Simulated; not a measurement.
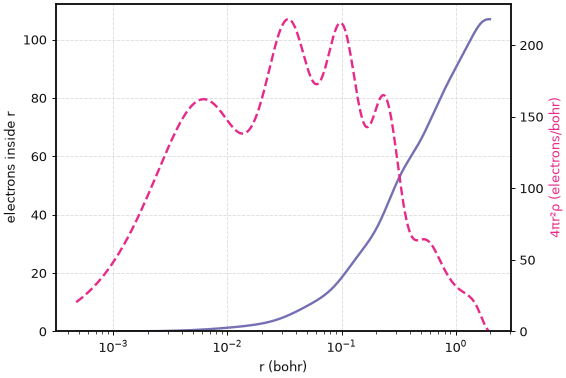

The Sg⁻ ion; electrons: [Rn] 5f14 6d5 7s2. It sits in a hard spherical wall of radius 2 bohr. Level of theory: scalar-relativistic Kohn-Sham, PBEsol, spin-unpolarised, spherical densities, finite nucleus. Computed with the in-house radial solver.

```
Z 106
configuration [Rn] 5f14 6d5 7s2 7p0 6f0 7d0
relativity scalar-relativistic
functional pbe_sol,pbe_sol
spin unpolarised
nucleus finite rms 5.9666 fm
wall 2 bohr
c 137.035999084
```

The plot shows the number of electrons inside radius r (solid) and the radial density 4πr²ρ (dashed).

Q: Describe it and give its main numbers.

Answer: The count levels off at 107 electrons. Half of them lie within 0.327 bohr, 90 % within 1.21 bohr and 99 % within 1.69 bohr. The radial density has minima at 0.0136, 0.0602, 0.167 and 0.459 bohr, where the count stands at 1.8, 10.6, 30.2 and 63.4; these part the shells that the density resolves.

Time and hardware: the run behind this took 0.17 s (wall time) on one thread (processor not recorded).
